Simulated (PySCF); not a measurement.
NMR shielding calculation of C4H8O

The run: NMR shielding calculation of C4H8O (3-buten-1-ol). Method and program: GIAO PBE0/pcSseg-1 NMR shielding, non-relativistic, IEF-PCM chloroform (PySCF 2.14.0).

The geometry comes from this level: GFN2-xTB, MD frame at 12139.5 fs, 450 K. Figures and captions count atoms from 1; the log counts them from 0 in places.

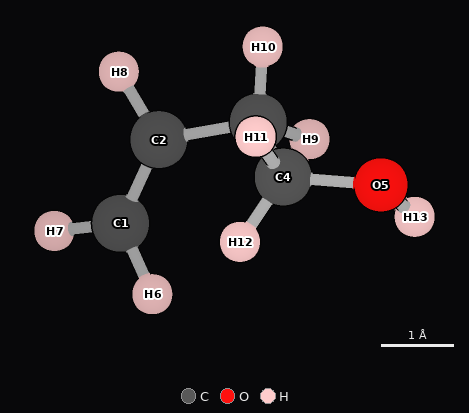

Figure 1. The input geometry (ball-and-stick view, seen at a tilt; atoms are numbered from 1 in the order of the input).

**The input**
```
{"job": {"kind": "nmr", "xc": "PBE0", "basis": "pcSseg-1", "pop": false, "solvent": "chloroform"}, "charge": 0, "multiplicity": 1}
C     -6.548169     8.270975    -2.524864
C     -5.273528     8.492957    -2.094689
C     -4.011392     7.961350    -2.675295
C     -3.895083     6.453290    -2.578151
O     -2.936614     5.863535    -3.412574
H     -6.829775     7.424877    -3.178357
H     -7.426275     8.847651    -2.246212
H     -5.101099     9.342181    -1.381736
H     -3.914136     8.280673    -3.720246
H     -3.233144     8.462065    -2.145325
H     -3.507575     6.146700    -1.532248
H     -4.876101     5.973212    -2.531107
H     -3.099565     5.996041    -4.301929
```

The first line tells a small driver script what to run in PySCF; the rest is the geometry in Å.

Machine: 1 CPU thread, shared host.

Run as:
```bash
OMP_NUM_THREADS=1 python <driver script> task.json out
```

**The program's output**
```
coarse grid: 10392 points
cycle   1  E = -231.9982476062  dE =  4.513e-01  |g| = 6.141e-01  |ddm| = 3.008e+00
cycle   2  E = -231.9623046858  dE =  3.594e-02  |g| = 7.787e-01  |ddm| = 1.032e+00
cycle   3  E = -232.0687941280  dE = -1.065e-01  |g| = 6.594e-02  |ddm| = 6.344e-01
cycle   4  E = -232.0695680434  dE = -7.739e-04  |g| = 2.741e-02  |ddm| = 6.846e-02
cycle   5  E = -232.0697417996  dE = -1.738e-04  |g| = 8.396e-03  |ddm| = 2.549e-02
cycle   6  E = -232.0697565424  dE = -1.474e-05  |g| = 3.402e-03  |ddm| = 7.648e-03
cycle   7  E = -232.0697594328  dE = -2.890e-06  |g| = 2.034e-04  |ddm| = 2.382e-03
final grid: 99016 points
cycle   8  E = -232.1104703147  dE = -2.398e-05  |g| = 8.799e-03  |ddm| = 2.267e-02
cycle   9  E = -232.1104603262  dE =  9.988e-06  |g| = 1.151e-02  |ddm| = 1.467e-02
cycle  10  E = -232.1104870079  dE = -2.668e-05  |g| = 1.008e-03  |ddm| = 8.242e-03
cycle  11  E = -232.1104872228  dE = -2.149e-07  |g| = 1.763e-04  |ddm| = 7.906e-04
cycle  12  E = -232.1104872272  dE = -4.449e-09  |g| = 1.182e-04  |ddm| = 1.999e-04
cycle  13  E = -232.1104872307  dE = -3.450e-09  |g| = 1.463e-05  |ddm| = 8.953e-05
cycle  14  E = -232.1104872307  dE = -5.025e-11  |g| = 1.907e-06  |ddm| = 1.484e-05
```

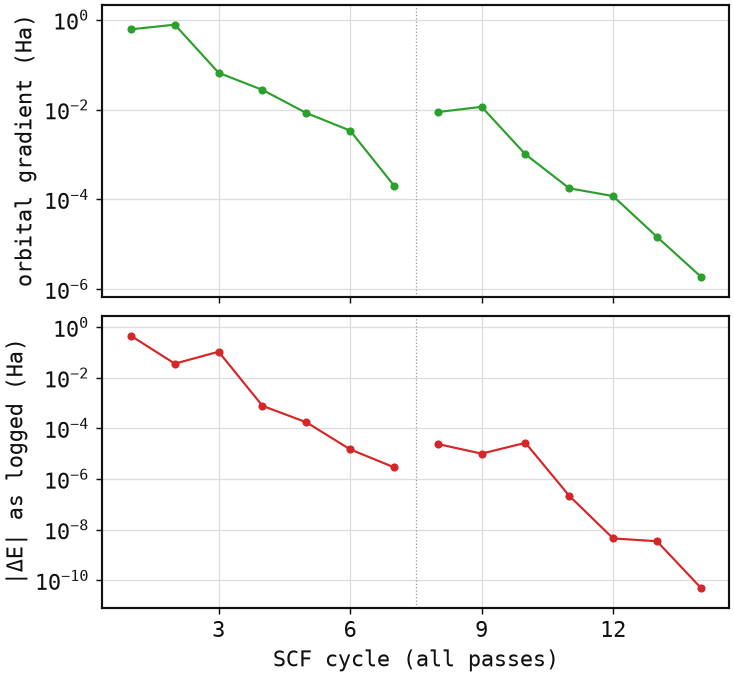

Figure 2. Convergence of the self-consistent field: orbital gradient and size of the energy change against the SCF cycle. The dotted line marks the change from a coarse to the final integration grid. The first 7 cycles use a coarse grid, the final grid takes over at cycle 8, and the field converges after 14 cycles in all.

```
converged SCF energy = -232.1104872307

GIAO shielding tensors (ppm)
atom      isotropic    diamagn.    paramagn.     s11        s22        s33       span
  0 C       51.826     247.743    -195.916    -70.754     59.567    166.667    237.421
  1 C       35.822     235.666    -199.845    -87.656     37.982    157.138    244.794
  2 C      152.661     251.092     -98.431    125.536    159.173    173.274     47.738
  3 C      119.608     247.377    -127.768     86.800    107.256    164.769     77.969
  4 O      316.704     403.960     -87.256    280.639    322.556    346.918     66.279
  5 H       25.478      28.624      -3.146     22.147     24.681     29.606      7.459
  6 H       25.324      16.911       8.413     22.695     25.171     28.107      5.411
  7 H       24.644      14.277      10.367     22.190     24.454     27.288      5.098
  8 H       29.413      26.251       3.162     25.605     28.788     33.845      8.240
  9 H       29.180      33.579      -4.399     25.255     28.646     33.640      8.386
 10 H       26.426      40.049     -13.623     22.506     26.540     30.231      7.725
 11 H       27.872      39.067     -11.194     23.529     28.247     31.841      8.312
 12 H       32.538      37.549      -5.011     23.828     28.709     45.077     21.249
```

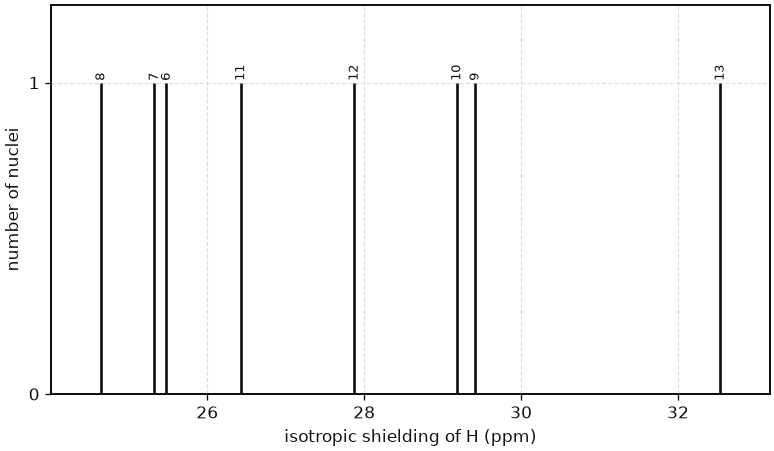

Figure 3. Isotropic shieldings of the hydrogen nuclei in this fixed geometry, labelled by atom number; shielding grows to the right, so chemical shift grows to the left. The least shielded is H8 (24.6 ppm), the most shielded H13 (32.5 ppm).

**Summary**

| quantity | value |
| --- | --- |
| outcome | converged |
| total energy | −232.110487 hartree |
| HOMO | −7.26 eV |
| LUMO | −0.16 eV |
| dipole moment | 1.73 D |
| isotropic shielding, C | 35.8 to 152.7 ppm |
| isotropic shielding, O | 316.7 ppm |
| isotropic shielding, H | 24.6 to 32.5 ppm |
| wall time | 8.4 s |
| peak memory | 0.67 GiB |

Hardware used: one thread of Arm Neoverse V1. The machine was shared with other jobs.
